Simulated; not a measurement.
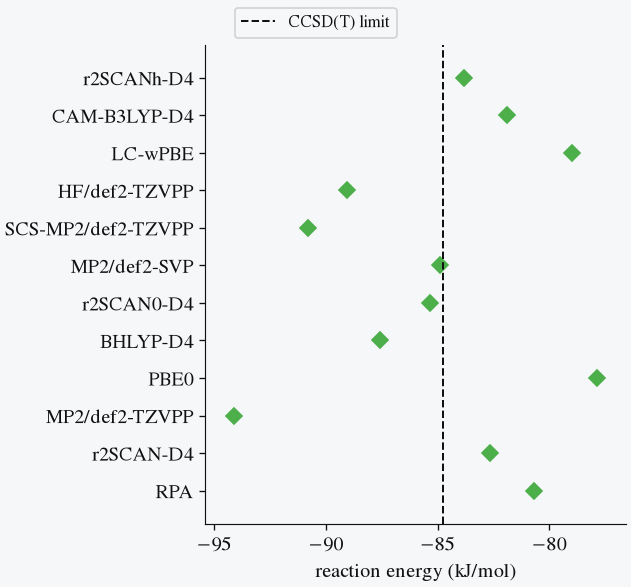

Electronic reaction energy of B₂SiH₆O (BO[SiH2]B) + H₂S (S) → BSiH₅SO (BO[SiH2]S) + BH₃ (B) (SMILES in brackets) at several levels (functionals in def2-TZVPP unless a basis is named), isolated molecules at PBE0-D4 triple-zeta geometries, minima by their frequencies, no zero-point or thermal terms. The line is frozen-core CCSD(T) at the basis limit (MP2 extrapolated from triple and quadruple zeta, plus CCSD(T) less MP2 in a smaller set). RPA holds a correlation term that converges slowly with the basis, so part of the distance to the limit is basis error. No dispersion term is added to LC-wPBE and PBE0. The distance of SCS-MP2/def2-TZVPP, MP2/def2-SVP and MP2/def2-TZVPP to the limit includes basis error.

Q: What do zero-point energy and temperature add?

A: Zero-point change 3.6 kJ/mol; at 298.15 K and 1 bar the CCSD(T) limit plus thermal terms gives an enthalpy of reaction of −81.8 and a free energy of −77.9 kJ/mol (harmonic PBE0-D4 modes, ideal gas).

Q: Give the values.

A:
```csv
level,kJ/mol,less CCSD(T) limit
r2SCANh-D4,−83.8,1.0
CAM-B3LYP-D4,−81.9,2.9
LC-wPBE,−79.0,5.8
HF/def2-TZVPP,−89.1,−4.3
SCS-MP2/def2-TZVPP,−90.8,−6.0
MP2/def2-SVP,−84.9,−0.1
r2SCAN0-D4,−85.4,−0.6
BHLYP-D4,−87.6,−2.8
PBE0,−77.9,6.9
MP2/def2-TZVPP,−94.1,−9.3
r2SCAN-D4,−82.7,2.1
RPA,−80.7,4.1
CCSD(T) limit,−84.8,0.0
```

Caveats: one conformer of each flexible molecule.
